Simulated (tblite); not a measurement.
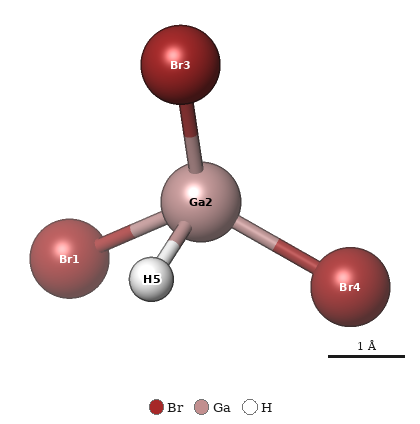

*The structure as given in the input (ball-and-stick view, seen at a tilt; atoms are numbered from 1 in the order of the input). Sticks mark near contacts.*

Bond lengths as drawn: Br–Ga 2.23 to 2.28 Å and Ga–H 1.65 Å.

# GaHBr₃ (charge −1): geometry relaxation

System: GaHBr₃, charge −1, SMILES [Br][GaH-]([Br])[Br].
Method: GFN2-xTB geometry optimisation, gas phase (tblite 0.8.0).

Input file:
```
{"job": {"kind": "relax", "xc": "GFN2-xTB", "basis": "xTB"}, "charge": -1, "multiplicity": 1}
Br     0.207900    -2.259200     0.005700
Ga     0.001200     0.015300    -0.033000
Br    -2.033900     0.936300    -0.002200
Br     1.865100     1.326700    -0.062000
H      0.074100    -0.165400     1.608200
```

The first line tells a small driver script what to run in tblite; the rest is the geometry in Å.

Run as:
```bash
OMP_NUM_THREADS=1 python <driver script> task.json out
```

The program's output:
```
step      E/eV     max force
  0    -392.38411    2.113
  1    -392.53959    1.872
  2    -392.99501    1.152
  3    -393.03069    1.036
  4    -393.18220    0.711
  5    -393.22804    0.697
  6    -393.28004    0.669
  7    -393.31153    0.724
  8    -393.34717    0.522
  9    -393.36327    0.161
 10    -393.36475    0.108
 11    -393.36520    0.082
 12    -393.36566    0.054
 13    -393.36620    0.053
 14    -393.36660    0.068
 15    -393.36692    0.069
 16    -393.36716    0.044
 17    -393.36727    0.017
 18    -393.36730    0.006
```

Trajectory as extended XYZ (Å, eV, eV/Å), 19 frames, from step=0 to step=18:
```
5
Properties=species:S:1:pos:R:3:forces:R:3 step=0 energy=-392.38411
Br    0.2079   -2.2592    0.0057    0.0940  -1.2900  -1.1490
Ga    0.0012    0.0153   -0.0330    0.5830  -0.4550   1.9790
Br   -2.0339    0.9363   -0.0022   -1.2710   0.6190  -0.6750
Br    1.8651    1.3267   -0.0620    0.6560   0.5190  -0.7160
H     0.0741   -0.1654    1.6082   -0.0630   0.6080   0.5600
5
Properties=species:S:1:pos:R:3:forces:R:3 step=1 energy=-392.53959
Br    0.2093   -2.2776   -0.0107    0.0780  -1.0530  -1.0480
Ga    0.0095    0.0088   -0.0048    0.3060  -0.3230   1.8180
Br   -2.0521    0.9451   -0.0119   -0.8670   0.4300  -0.6370
Br    1.8745    1.3341   -0.0722    0.5380   0.4270  -0.6750
H     0.0732   -0.1568    1.6162   -0.0550   0.5190   0.5430
5
Properties=species:S:1:pos:R:3:forces:R:3 step=2 energy=-392.99501
Br    0.2171   -2.3830   -0.1146   -0.0070   0.2330  -0.4760
Ga    0.0416   -0.0239    0.1754   -0.2870   0.0500   0.0010
Br   -2.1402    0.9888   -0.0749    0.5070  -0.2320  -0.3070
Br    1.9283    1.3768   -0.1390   -0.2070  -0.1630  -0.3630
H     0.0677   -0.1050    1.6698   -0.0070   0.1130   1.1460
5
Properties=species:S:1:pos:R:3:forces:R:3 step=3 energy=-393.03069
Br    0.2177   -2.3898   -0.1317   -0.0160   0.3410  -0.4090
Ga    0.0409   -0.0266    0.1925   -0.2610   0.0450  -0.0330
Br   -2.1417    0.9898   -0.0855    0.5520  -0.2580  -0.2700
Br    1.9305    1.3785   -0.1509   -0.2720  -0.2170  -0.3200
H     0.0671   -0.0983    1.6923   -0.0030   0.0880   1.0320
5
Properties=species:S:1:pos:R:3:forces:R:3 step=4 energy=-393.18220
Br    0.2198   -2.4029   -0.2294   -0.0510   0.7030  -0.0960
Ga    0.0286   -0.0379    0.2704   -0.0290   0.0000   0.2150
Br   -2.1237    0.9826   -0.1468    0.5790  -0.2950  -0.1130
Br    1.9257    1.3747   -0.2199   -0.4990  -0.4030  -0.1050
H     0.0641   -0.0629    1.8424    0.0000  -0.0050   0.0980
5
Properties=species:S:1:pos:R:3:forces:R:3 step=5 energy=-393.22804
Br    0.2192   -2.3884   -0.2640   -0.0550   0.6940  -0.0220
Ga    0.0206   -0.0400    0.2925    0.1050  -0.0280   0.3870
Br   -2.0997    0.9713   -0.1695    0.4440  -0.2390  -0.0890
Br    1.9111    1.3629   -0.2456   -0.4890  -0.3980  -0.0510
H     0.0632   -0.0522    1.9034   -0.0060  -0.0280  -0.2260
5
Properties=species:S:1:pos:R:3:forces:R:3 step=6 energy=-393.28004
Br    0.2169   -2.3495   -0.3039   -0.0460   0.5390   0.0290
Ga    0.0114   -0.0417    0.3199    0.2980  -0.0780   0.5940
Br   -2.0551    0.9495   -0.1977    0.1310  -0.0980  -0.0970
Br    1.8790    1.3371   -0.2763   -0.3680  -0.3120  -0.0140
H     0.0622   -0.0417    1.9748   -0.0150  -0.0500  -0.5120
5
Properties=species:S:1:pos:R:3:forces:R:3 step=7 energy=-393.31153
Br    0.2145   -2.3143   -0.3257   -0.0290   0.3520   0.0360
Ga    0.0116   -0.0439    0.3457    0.3310  -0.0790   0.6390
Br   -2.0250    0.9341   -0.2156   -0.0690  -0.0060  -0.1030
Br    1.8519    1.3149   -0.2940   -0.2180  -0.2070  -0.0090
H     0.0614   -0.0372    2.0063   -0.0150  -0.0600  -0.5620
5
Properties=species:S:1:pos:R:3:forces:R:3 step=8 energy=-393.34717
Br    0.2115   -2.2712   -0.3458   -0.0010   0.0960   0.0260
Ga    0.0210   -0.0484    0.3896    0.1680  -0.0060   0.4940
Br   -1.9983    0.9192   -0.2356   -0.1560   0.0340  -0.0710
Br    1.8201    1.2881   -0.3113   -0.0050  -0.0560  -0.0210
H     0.0602   -0.0341    2.0198   -0.0050  -0.0670  -0.4290
5
Properties=species:S:1:pos:R:3:forces:R:3 step=9 energy=-393.36327
Br    0.2100   -2.2510   -0.3507    0.0120  -0.0200   0.0180
Ga    0.0322   -0.0514    0.4239   -0.0550   0.0740   0.1320
Br   -1.9940    0.9152   -0.2441   -0.0610  -0.0080  -0.0110
Br    1.8067    1.2756   -0.3168    0.0980   0.0180  -0.0300
H     0.0595   -0.0348    2.0044    0.0060  -0.0630  -0.1080
5
Properties=species:S:1:pos:R:3:forces:R:3 step=10 energy=-393.36475
Br    0.2104   -2.2547   -0.3455    0.0100   0.0080   0.0170
Ga    0.0330   -0.0502    0.4241   -0.0740   0.0750   0.0220
Br   -1.9999    0.9174   -0.2409   -0.0150  -0.0270  -0.0040
Br    1.8113    1.2783   -0.3136    0.0720   0.0020  -0.0280
H     0.0597   -0.0371    1.9926    0.0070  -0.0570  -0.0070
5
Properties=species:S:1:pos:R:3:forces:R:3 step=11 energy=-393.36520
Br    0.2108   -2.2574   -0.3418    0.0080   0.0290   0.0150
Ga    0.0317   -0.0483    0.4212   -0.0540   0.0620   0.0030
Br   -2.0031    0.9183   -0.2385   -0.0090  -0.0280  -0.0090
Br    1.8152    1.2803   -0.3116    0.0480  -0.0120  -0.0260
H     0.0600   -0.0392    1.9874    0.0070  -0.0520   0.0170
5
Properties=species:S:1:pos:R:3:forces:R:3 step=12 energy=-393.36566
Br    0.2112   -2.2579   -0.3388    0.0050   0.0440   0.0130
Ga    0.0293   -0.0453    0.4197   -0.0170   0.0410  -0.0100
Br   -2.0052    0.9179   -0.2372   -0.0180  -0.0190  -0.0150
Br    1.8188    1.2810   -0.3110    0.0250  -0.0220  -0.0210
H     0.0603   -0.0422    1.9841    0.0050  -0.0430   0.0330
5
Properties=species:S:1:pos:R:3:forces:R:3 step=13 energy=-393.36620
Br    0.2117   -2.2552   -0.3370    0.0020   0.0490   0.0120
Ga    0.0260   -0.0407    0.4203    0.0330   0.0120  -0.0220
Br   -2.0064    0.9160   -0.2377   -0.0410  -0.0020  -0.0220
Br    1.8222    1.2799   -0.3125    0.0030  -0.0290  -0.0110
H     0.0608   -0.0465    1.9835    0.0030  -0.0300   0.0430
5
Properties=species:S:1:pos:R:3:forces:R:3 step=14 energy=-393.36660
Br    0.2121   -2.2504   -0.3371    0.0010   0.0410   0.0110
Ga    0.0239   -0.0368    0.4228    0.0630  -0.0070  -0.0240
Br   -2.0066    0.9136   -0.2399   -0.0580   0.0120  -0.0220
Br    1.8238    1.2773   -0.3154   -0.0060  -0.0270  -0.0030
H     0.0612   -0.0501    1.9862    0.0010  -0.0190   0.0380
5
Properties=species:S:1:pos:R:3:forces:R:3 step=15 energy=-393.36692
Br    0.2124   -2.2451   -0.3378    0.0010   0.0240   0.0090
Ga    0.0233   -0.0339    0.4256    0.0650  -0.0150  -0.0190
Br   -2.0073    0.9115   -0.2427   -0.0590   0.0190  -0.0160
Br    1.8245    1.2743   -0.3185   -0.0060  -0.0180   0.0030
H     0.0615   -0.0532    1.9902   -0.0010  -0.0090   0.0230
5
Properties=species:S:1:pos:R:3:forces:R:3 step=16 energy=-393.36716
Br    0.2127   -2.2411   -0.3380    0.0020   0.0060   0.0040
Ga    0.0241   -0.0319    0.4270    0.0410  -0.0110  -0.0090
Br   -2.0092    0.9105   -0.2450   -0.0410   0.0150  -0.0060
Br    1.8252    1.2719   -0.3205    0.0000  -0.0080   0.0040
H     0.0617   -0.0558    1.9932   -0.0030  -0.0010   0.0070
5
Properties=species:S:1:pos:R:3:forces:R:3 step=17 energy=-393.36727
Br    0.2129   -2.2399   -0.3371    0.0030  -0.0020   0.0000
Ga    0.0253   -0.0312    0.4264    0.0120  -0.0040  -0.0010
Br   -2.0117    0.9108   -0.2455   -0.0160   0.0060   0.0020
Br    1.8261    1.2711   -0.3207    0.0040  -0.0030   0.0020
H     0.0618   -0.0572    1.9937   -0.0030   0.0030  -0.0030
5
Properties=species:S:1:pos:R:3:forces:R:3 step=18 energy=-393.36730
Br    0.2131   -2.2406   -0.3363    0.0030  -0.0010  -0.0020
Ga    0.0259   -0.0313    0.4253   -0.0010   0.0000   0.0010
Br   -2.0132    0.9113   -0.2450   -0.0030   0.0000   0.0040
Br    1.8269    1.2715   -0.3201    0.0030  -0.0030   0.0000
H     0.0617   -0.0574    1.9927   -0.0030   0.0040  -0.0030
```

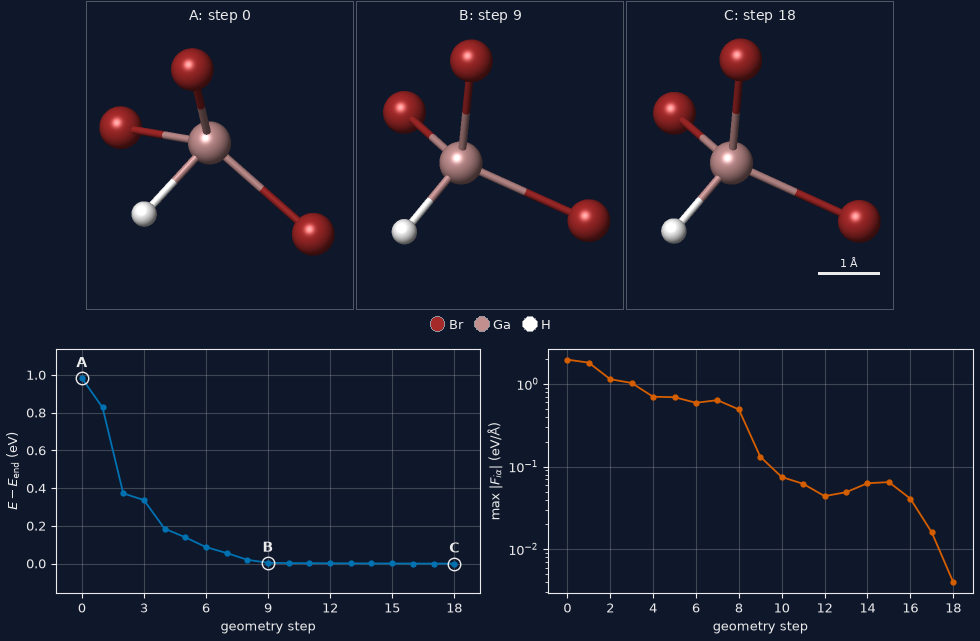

*Frames of the relaxation (ball-and-stick view, seen at a tilt) above the curves, on which the letters mark them (steps are counted from 0).*

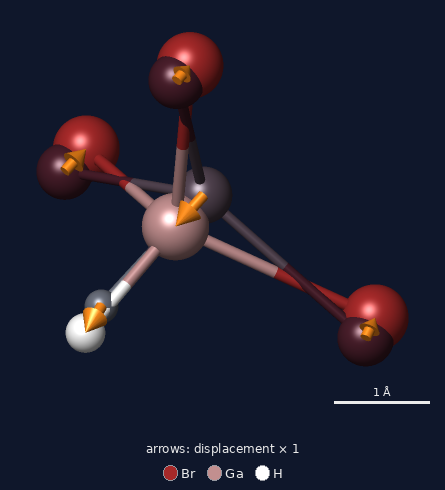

*Start (faint) and end (solid) with the displacements as orange arrows, at true length (ball-and-stick view, seen at a tilt). The two geometries are laid on each other by the best rigid fit.*

Ga2 moves most after the best rigid fit: 0.46 Å. Largest moves by element: Ga 0.46 Å, H 0.40 Å, Br 0.35 Å. Among the contacts that change: Ga2–Br3 2.234 → 2.344 Å, Ga2–H5 1.653 → 1.568 Å, Br1–Ga2 2.284 → 2.344 Å. Among the angles that change: Br1–Ga2–H5 82.5° → 107.9°, Br4–Ga2–H5 92.3° → 108.0°, Br3–Ga2–H5 94.1° → 108.2°. After 18 geometry steps the energy has fallen by 0.983 eV. Largest force component: 2 eV/Å at the start, 0.004 eV/Å at the end. (Atoms are counted from 1 in the order of the input.)

Results in brief:

- outcome: converged
- total energy: −393.3673 eV
- hardware: 1 CPU thread, shared host
- peak memory: 0.29 GiB

Cost: the GFN2-xTB geometry optimisation behind this (5 atoms in its input) needed 0.21 s on one thread of Arm Neoverse V1. The machine was shared with other jobs.
